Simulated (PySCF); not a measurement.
## NMR shielding calculation of C4H5FN2

System: C4H5FN2, SMILES FCc1c[nH]cn1.
Method: GIAO PBE0/pcSseg-1 NMR shielding, non-relativistic, gas phase (PySCF 2.14.0).

The geometry comes from this level: GFN2-xTB. Figures and captions count atoms from 1; the log counts them from 0 in places.

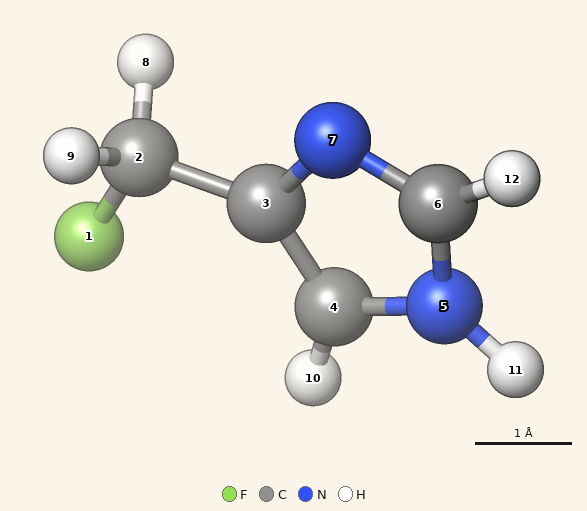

**Figure 1.** The structure as given in the input (ball-and-stick view, seen at a tilt; atoms are numbered from 1 in the order of the input). Bond lengths as drawn: C–C 1.37 to 1.49 Å, C–F 1.37 Å, C–H 1.07 to 1.10 Å, C–N 1.30 to 1.37 Å and H–N 1.01 Å.

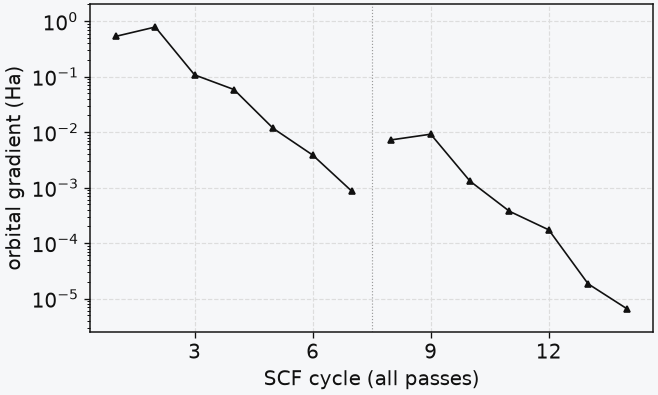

**Figure 2.** Convergence of the self-consistent field: orbital gradient against the SCF cycle. The dotted line marks the change from a coarse to the final integration grid. The first 7 cycles use a coarse grid, the final grid takes over at cycle 8, and the field converges after 14 cycles in all.

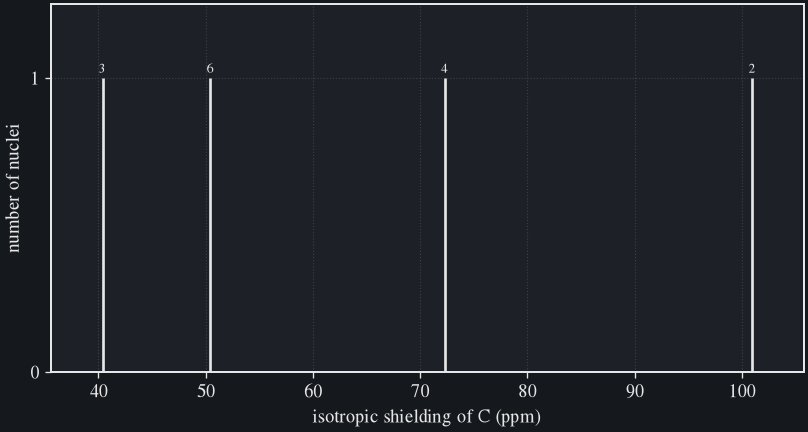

**Figure 3.** Isotropic shieldings of the carbon nuclei in this fixed geometry, labelled by atom number; shielding grows to the right, so chemical shift grows to the left. The least shielded is C3 (40.4 ppm), the most shielded C2 (100.9 ppm).

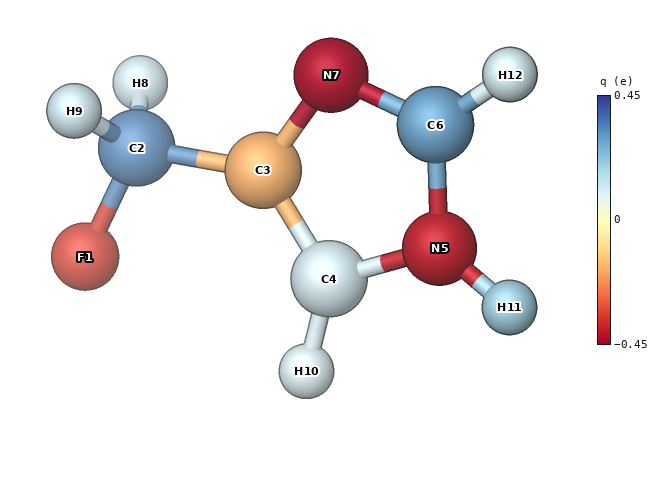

**Figure 4.** Mulliken charges, as the colour of each atom (ball-and-stick view, seen at a tilt; atoms are numbered from 1 in the order of the input; Mulliken charges depend strongly on the basis). By element: F −0.34, C −0.18 to +0.32, N −0.43 to −0.40 and H +0.09 to +0.19 e.

The input and output of the run follow.

## Input
```
{"job": {"kind": "nmr", "xc": "PBE0", "basis": "pcSseg-1"}, "charge": 0, "multiplicity": 1}
F      2.371047     1.185403     0.050203
C      1.886153    -0.091415     0.193449
C      0.402976    -0.114734     0.055230
C     -0.458177     0.916526    -0.197697
N     -1.705764     0.357444    -0.225167
C     -1.545990    -0.965680     0.008775
N     -0.294146    -1.279939     0.180655
H      2.362339    -0.708399    -0.576807
H      2.193150    -0.446578     1.183586
H     -0.281979     1.959816    -0.353268
H     -2.568948     0.848599    -0.389426
H     -2.359464    -1.661729     0.044442
```

The first line tells a small driver script what to run in PySCF; the rest is the geometry in Å.

Command:
```bash
OMP_NUM_THREADS=1 python <driver script> task.json out
```

## What the program printed
```
coarse grid: 10656 points
cycle   1  E = -364.2305682190  dE =  1.350e+00  |g| = 5.337e-01  |ddm| = 3.241e+00
cycle   2  E = -364.1732825926  dE =  5.729e-02  |g| = 7.851e-01  |ddm| = 1.210e+00
cycle   3  E = -364.2870943600  dE = -1.138e-01  |g| = 1.076e-01  |ddm| = 7.166e-01
cycle   4  E = -364.2887506607  dE = -1.656e-03  |g| = 5.867e-02  |ddm| = 1.081e-01
cycle   5  E = -364.2894334933  dE = -6.828e-04  |g| = 1.166e-02  |ddm| = 5.803e-02
cycle   6  E = -364.2894623858  dE = -2.889e-05  |g| = 3.868e-03  |ddm| = 1.372e-02
cycle   7  E = -364.2894656897  dE = -3.304e-06  |g| = 8.557e-04  |ddm| = 3.434e-03
final grid: 105280 points
cycle   8  E = -364.3329025848  dE = -3.589e-05  |g| = 7.264e-03  |ddm| = 2.702e-02
cycle   9  E = -364.3328976926  dE =  4.892e-06  |g| = 9.189e-03  |ddm| = 1.375e-02
cycle  10  E = -364.3329142215  dE = -1.653e-05  |g| = 1.307e-03  |ddm| = 7.516e-03
cycle  11  E = -364.3329145351  dE = -3.136e-07  |g| = 3.753e-04  |ddm| = 1.326e-03
cycle  12  E = -364.3329145606  dE = -2.554e-08  |g| = 1.735e-04  |ddm| = 4.030e-04
cycle  13  E = -364.3329145667  dE = -6.139e-09  |g| = 1.846e-05  |ddm| = 1.411e-04
cycle  14  E = -364.3329145668  dE = -6.276e-11  |g| = 6.472e-06  |ddm| = 1.843e-05
converged SCF energy = -364.3329145668

GIAO shielding tensors (ppm)
atom      isotropic    diamagn.    paramagn.     s11        s22        s33       span
  0 F      442.715     471.222     -28.506    424.010    429.866    474.270     50.259
  1 C      100.916     236.471    -135.556     68.705     78.026    156.017     87.313
  2 C       40.393     260.791    -220.398    -29.397     34.724    115.852    145.249
  3 C       72.277     252.589    -180.312     -3.256     69.782    150.306    153.562
  4 N       90.631     328.398    -237.767    -13.420    108.658    176.655    190.075
  5 C       50.391     251.639    -201.249    -19.628     54.884    115.915    135.543
  6 N      -26.823     328.595    -355.418   -237.432    -95.041    252.004    489.436
  7 H       25.692      26.619      -0.927     21.000     26.552     29.524      8.524
  8 H       25.690      26.626      -0.936     20.952     26.555     29.564      8.612
  9 H       24.731      32.489      -7.758     21.580     25.452     27.162      5.581
 10 H       23.324      31.167      -7.843     18.376     22.935     28.661     10.284
 11 H       24.317      29.427      -5.110     20.515     24.914     27.523      7.007
```

## Results in brief

- outcome: converged
- total energy: −364.332915 hartree
- HOMO: −6.71 eV
- LUMO: 0.67 eV
- dipole moment: 3.44 D
- isotropic shielding, F: 442.7 ppm
- isotropic shielding, C: 40.4 to 100.9 ppm
- isotropic shielding, N: −26.8 to 90.6 ppm
- isotropic shielding, H: 23.3 to 25.7 ppm
- hardware: 1 CPU thread, shared host
- wall time: 11 s
- peak memory: 0.69 GiB

Hardware: one thread of Intel Xeon 6975P-C. The machine was shared with other jobs.
